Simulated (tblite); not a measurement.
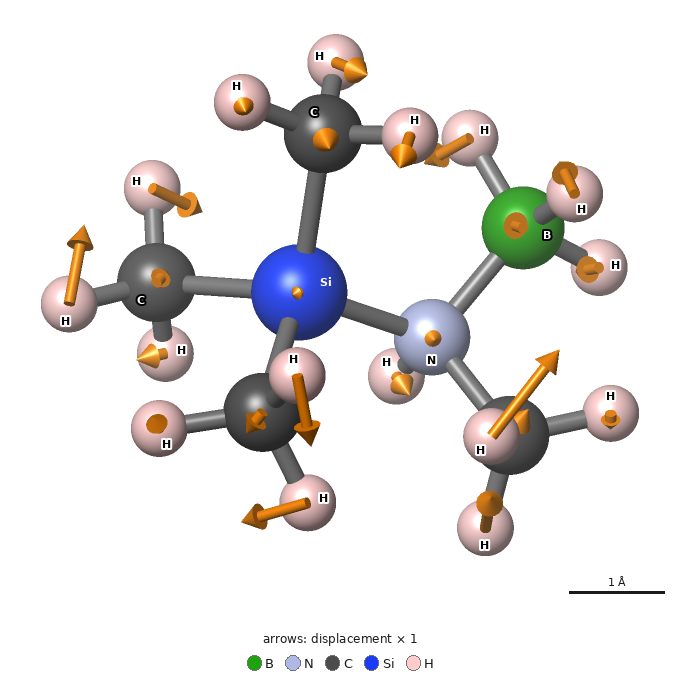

A relaxation of C$_{4}$H$_{16}$BNSi. The starting structure is drawn; orange arrows show the displacements, at their true length. The two geometries are superimposed by the best rigid fit.

A ball-and-stick model, seen at a tilt.

Method: tblite 0.8.0, GFN2-xTB geometry optimisation, gas phase. 

Q: Atoms of which element are displaced furthest, and by how much?

A: Hydrogen: up to 1.17 Å, against 0.45 Å for carbon.

Q: Describe the change and its energy.

A: After 134 geometry steps the energy has fallen by 19.5 kcal/mol. The largest moves after the best rigid fit, 1.17 Å, are those of H atoms. Largest moves by element: H 1.17 Å, C 0.45 Å, B 0.42 Å, N 0.16 Å, Si 0.10 Å. Near-neighbour distances that change, for instance: B–N 1.530 → 1.664 Å, C–Si 1.851 → 1.901 Å, C–H 1.134 → 1.086 Å, N–Si 1.776 → 1.810 Å. Bond angles that change, for instance: B–N–H 111.7° → 99.8°, C–Si–C 107.3° → 114.8°, N–B–H 112.0° → 106.7°. Among other motions, groups turn about C–Si by about 40°, C–N by about 40°, C–Si by about 35°.

Timing: the GFN2-xTB geometry optimisation behind this (23 atoms in its input) took 1.9 s on one thread of Arm Neoverse N1, with a peak memory of 0.18 GiB. The host was shared with other jobs.
